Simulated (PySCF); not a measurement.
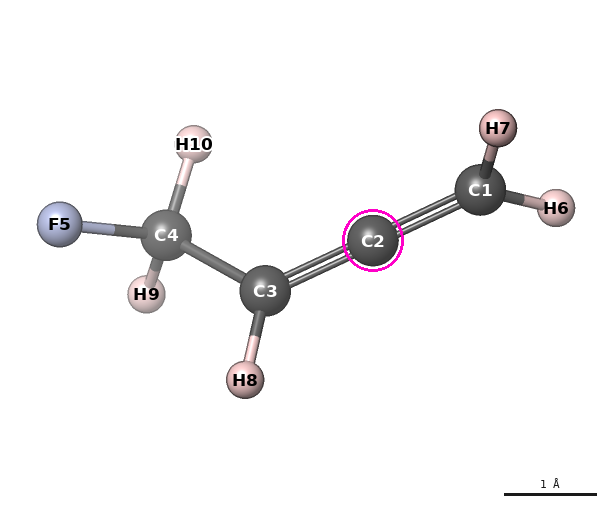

Orthographic view. Atoms fade into the background with distance from the viewer. The computed structure is the end point of a PBE0-D3(BJ)/def2-SVP optimisation. No frequency run is at hand to confirm it as a minimum.

Question: Name the neighbours of the circled atom.

Answer: The circled atom is C2; it is bonded to C1, C3.

Question: Which atom is farthest from the viewer?

Answer: H9, 1.5 Å behind the mean position.

Question: What is the shortest path along bonds from the circled atom to H10?

Answer: C2–C3–C4–H10, 3 bonds; through space the two are 2.62 Å apart.

Question: Of C1 and H6, which is nearer the viewer?

Answer: C1; the bond to H6 points away from the viewer, so it looks shorter than its 1.10 Å.

Time and hardware: the PBE0-D3(BJ)/def2-SVP geometry optimisation behind this (10 atoms in its input) took 14 s of wall time on one thread of Arm Neoverse V1, with a peak memory of 0.38 GiB. The host was shared, so the time is rough.
